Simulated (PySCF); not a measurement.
**SiH2Cl2 (dichlorosilane (DCS)) at 6 levels**

Aim: a comparison of 6 runs (wB97X-V/STO-3G, MP2/STO-3G, CCSDT/STO-3G, NEVPT2(2,2)/STO-3G, QCISD(T)/STO-3G, CCSD(T)/STO-3G) of SiH2Cl2 (dichlorosilane (DCS)). The job is set up through a Python script.

Program for the calculation: PySCF 2.14.0.

7 further runs of the same task are left out: 7 set aside as unsound or not needed.

## 1. The system as given

SiH2Cl2: 5 atoms, total charge 0, spin state singlet. As SMILES, `Cl[SiH2]Cl`. The Si2–H5 distance was set to 2.213 Å, away from the relaxed value. At this shape a bond of the SMILES string is far longer than usual.

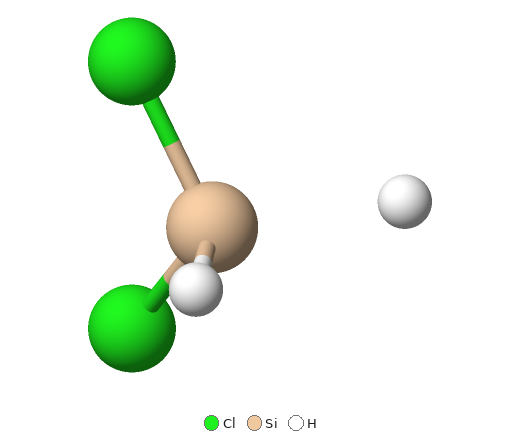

Viewed from a chosen angle; chlorine green, silicon light orange, hydrogen white.

## 2. The energy at wB97X-V/STO-3G (run 1)

File input.py:

```python
from pyscf import gto, dft

molecule = gto.M(
    atom='''
Cl  -1.665935  -0.707542   1.388155
Si  -0.493035  -0.385842  -0.250045
Cl  -1.429035   0.882658  -1.545145
H   -0.277835  -1.676342  -0.932345
H    1.396500   0.556600   0.413400
''',
    verbose=3,
    charge=0,
    max_memory=1860,
    basis='sto-3g',
    spin=0,
)

myscf = dft.RKS(molecule, xc='wb97x-v')
myscf.conv_tol = 1e-10
myscf.grids.level = 5
myscf.nlcgrids.level = 1
myscf.kernel()
if not myscf.converged:
    myscf = myscf.newton().run(myscf.mo_coeff, myscf.mo_occ)

e_tot = myscf.e_tot
print('E(%s) = %.9f' % ('WB97X-V', e_tot))
```

On the command line:

```bash
$ OMP_NUM_THREADS=1 python input.py
```

What it wrote:

```text
converged SCF energy = -1197.54742765329
E(WB97X-V) = -1197.547427653
```

Wall time 25 s (1 thread of Arm Neoverse V1, shared host); peak memory 0.24 GiB.

## 3. A single-point energy at MP2/STO-3G (run 2)

File mol.xyz:

```xyz
5

Cl    -1.665935    -0.707542     1.388155
Si    -0.493035    -0.385842    -0.250045
Cl    -1.429035     0.882658    -1.545145
H     -0.277835    -1.676342    -0.932345
H      1.396500     0.556600     0.413400
```

File job.py:

```python
from pyscf import gto, scf, mp

mol = gto.M(
    atom='mol.xyz',
    verbose=4,
    max_memory=1860,
    basis='sto-3g',
    charge=0,
    spin=0,
)

hf = scf.RHF(mol)
hf.conv_tol = 1e-10
hf.kernel()
if not hf.converged:
    hf = hf.newton().run(hf.mo_coeff, hf.mo_occ)

pt = mp.MP2(hf, frozen=15).run()
etot = pt.e_tot
print('E(%s) = %.9f' % ('MP2', etot))
```

On the command line:

```bash
$ OMP_NUM_THREADS=1 python job.py
```

What it wrote:

```text
PySCF version 2.14.0

[... 55 lines left out ...]
converged SCF energy = -1195.88119167984
[... 1 line left out ...]
******** <class 'pyscf.mp.mp2.RMP2'> ********
nocc = 10, nmo = 14
frozen orbitals 15
E(RMP2) = -1195.95017370345  E_corr = -0.0689820236118367
E(SCS-RMP2) = -1195.95972830917  E_corr = -0.078536629331481
E_corr(same-spin) = -0.00489438346468041
E_corr(oppo-spin) = -0.0640876401471563
E(MP2) = -1195.950173703
```

Run time: 0.8 s. Hardware: 1 thread of Arm Neoverse V1, shared host; peak memory 0.12 GiB.

Runs 3 to 5 aren't shown in full; the table further down has their settings and results.

## 4. The energy at CCSD(T)/STO-3G (run 6)

File run.py:

```python
from pyscf import gto, scf, cc

mol = gto.M(
    atom='''
Cl    -3.148161    -1.337061     2.623233
Si    -0.931701    -0.729136    -0.472517
Cl    -2.700485     1.667982    -2.919901
H     -0.525032    -3.167827    -1.761877
H      2.639003     1.051822     0.781213
''',
    spin=0,
    unit='bohr',
    max_memory=1860,
    basis='sto-3g',
    verbose=3,
    charge=0,
)

calc0 = scf.RHF(mol)
calc0.conv_tol = 1e-10
calc0.kernel()
if not calc0.converged:
    calc0 = calc0.newton().run(calc0.mo_coeff, calc0.mo_occ)

mycc = cc.CCSD(calc0, frozen=15)
mycc.kernel()
e_t = mycc.ccsd_t()
e_final = mycc.e_tot + e_t
print('Final energy', e_final)
```

On the command line:

```bash
$ OMP_NUM_THREADS=1 python run.py
```

What it wrote:

```text
converged SCF energy = -1195.88119161168
E(CCSD) = -1195.98679825975  E_corr = -0.1056066480703775
CCSD(T) correction = -0.00215575018581398
Final energy -1195.9889540099364
```

It took 0.8 s on 1 thread of Arm Neoverse V1, shared host; peak memory 0.1 GiB.

## 5. All runs side by side

```
run               level  integration grid  nlc grid   energy (Eh)  dipole moment (D) of the reference  HOMO energy (eV)  LUMO energy (eV)  wall time
  1      wB97X-V/STO-3G                 5         1  -1197.547428                                2.54             -8.54              2.58       25 s
  2          MP2/STO-3G                 –         –  -1195.950174                                2.78             -8.79              4.19      0.8 s
  3        CCSDT/STO-3G                 –         –  -1195.989586                                2.78             -8.79              4.19      1.6 s
  4  NEVPT2(2,2)/STO-3G                 –         –  -1195.979087                                2.78             -8.79              4.19     0.95 s
  5     QCISD(T)/STO-3G                 –         –  -1195.989095                                2.78             -8.79              4.19     0.95 s
  6      CCSD(T)/STO-3G                 –         –  -1195.988954                                2.78             -8.79              4.19      0.8 s
```

## 6. Outcome

| quantity | value |
| --- | --- |
| run 6: total energy | -1195.98895 Eh |
| run 6: dipole moment (Hartree–Fock density) | 2.78 D |
| run 6: HOMO energy (Hartree–Fock orbitals) | -8.79 eV |
| run 6: LUMO energy (Hartree–Fock orbitals) | 4.19 eV |
| run 6: HOMO–LUMO gap (Hartree–Fock orbitals) | 12.98 eV |
| run 6: correlation energy (15 core orbitals frozen) | -107.8 mEh |
| run 6: (T) correction | -2.16 mEh |
| run 6: T1 diagnostic | 0.006 |

In words: In runs 1, 2, 3, 4, 5, 6 the basis is minimal, so the values are rough. All runs together took 30 s, the longest 25 s.
